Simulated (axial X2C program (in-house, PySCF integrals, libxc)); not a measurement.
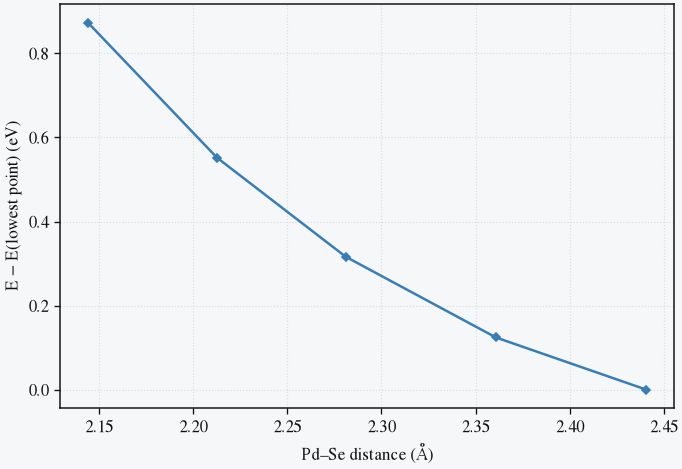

Figure 1. Energy at 5 bond lengths, for one set of occupations held fixed; the line joins the points. The lowest point is at 2.44 Å, the end of the range, so no minimum is bracketed. The lowest point lies 0.89 eV below Pd⁺ + Se.

**Run report: PdSe⁺, relativistic diatomic calculation**

- system: PdSe⁺, single determinant with Ω = 3/2.
- method: HF, two-component X2C with atomic mean-field Coulomb and Gaunt terms, Pd dyall-cv3z, Se dyall-cv3z (cores contracted) (axial X2C program (in-house, PySCF integrals, libxc))

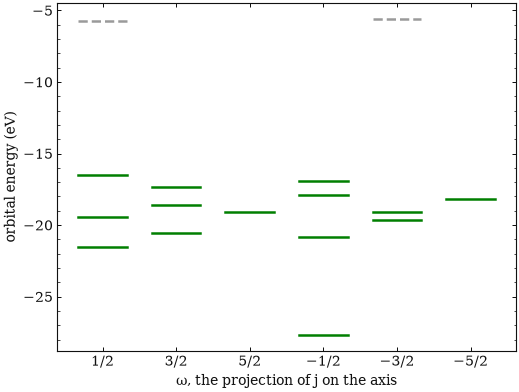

Figure 2. Orbital energies near the frontier at 2.28 Å, filled (solid) and empty (dashed). The highest filled spinor (1/2; 66 % Se p, 15 % Pd d) lies at −16.52 eV, the lowest empty one (1/2; 75 % Se p, 15 % Pd p) at −5.77 eV.

These pictures come from the run below.

### The input
```
{"zs": [46, 34], "q": 1, "bas": ["dyall-cv3z", "dyall-cv3z"], "levels": ["PBE0", "HF", "r2SCAN0"], "cc": true, "r0": 2.24, "thr": -2.0, "nmax": 90, "npts": 10, "nst": 2, "ntry": 6}
```

The line is the task of a batch: nuclear charges, charge, bases, the levels to run, a first guess of the distance and further settings. This report covers HF with spin-orbit coupling. The log is that of the reference distance 2.281 Å.

Launched within a batch (the task file carries these settings):
```bash
python <driver script> task.json out
```

### The program's output
```
two-component X2C + atomic mean field  HF
basis functions 252  fitting functions 1261  grid points 5801
iter        total energy     max residual
   1      -7467.778754055     4.74e-01
   2      -7467.823698645     2.90e-02
   3      -7467.834025081     7.83e-02
   4      -7467.839610162     7.62e-02
   5      -7467.842346092     1.84e-02
   6      -7467.843222898     1.19e-02
   7      -7467.843357157     7.06e-03
   8      -7467.843445572     2.24e-03
   9      -7467.843513524     5.10e-03
  10      -7467.843610294     6.57e-03
  11      -7467.843695772     4.21e-03
  12      -7467.843743492     6.43e-04
  13      -7467.843756727     7.48e-04
  14      -7467.843759670     5.33e-04
  15      -7467.843761288     2.50e-04
  16      -7467.843762758     3.57e-04
  17      -7467.843763699     3.97e-04
  18      -7467.843764066     1.70e-04
  19      -7467.843764155     2.68e-05
  20      -7467.843764173     3.42e-05
  21      -7467.843764176     1.64e-05
  22      -7467.843764176     2.15e-06
converged
one-electron -11034.81796453  Coulomb 3437.22213619  exact exchange -229.57108429  xc functional 0.00000000  nuclear repulsion 362.83785966  atomic mean-field constant -3.51471120
correlated 15  virtual 305  natural virtual 90  E(MP2) -0.445677421  MP2 remainder -0.040623464
iter   CCSD correlation   residual
   1     -0.392287252   1.31e-01
   2     -0.401852369   5.99e-02
   3     -0.405592339   3.71e-02
   4     -0.407077379   2.42e-02
   5     -0.408256872   1.28e-02
   6     -0.408468720   5.03e-03
   7     -0.408495262   2.31e-03
   8     -0.408521844   1.37e-03
   9     -0.408501530   9.73e-04
  10     -0.408515310   7.05e-04
  11     -0.408510826   4.03e-04
  12     -0.408518495   1.78e-04
  13     -0.408519149   8.91e-05
  14     -0.408519438   4.94e-05
  15     -0.408519898   2.95e-05
  16     -0.408519946   1.72e-05
  17     -0.408519925   9.44e-06
  18     -0.408519940   5.47e-06
(T) -0.015526499925994558  T1 0.0550  D1 0.1730  max T2 0.062
```

### The points of the curve

```csv
R (Å),E (hartree),"dipole (D; origin at the first atom, positive when the second is positive)",highest filled (eV),lowest empty (eV)
2.144,−7467.823294,2.35,−16.46,−5.83
2.213,−7467.835098,2.51,−16.50,−5.80
2.281,−7467.843764,2.66,−16.52,−5.77
2.361,−7467.850823,2.81,−16.54,−5.72
2.441,−7467.855386,2.94,−16.53,−5.65
```

### Key numbers

| quantity | value |
| --- | --- |
| outcome | converged |
| hardware | 1 thread of Arm Neoverse V1, 24 GiB of memory available, shared host |
| wall time | 16 s |
| peak memory | 1 GiB |

### Notes

Hartree–Fock lacks correlation, so it usually binds too weakly. Limits: 5 of the 10 points asked for were kept.
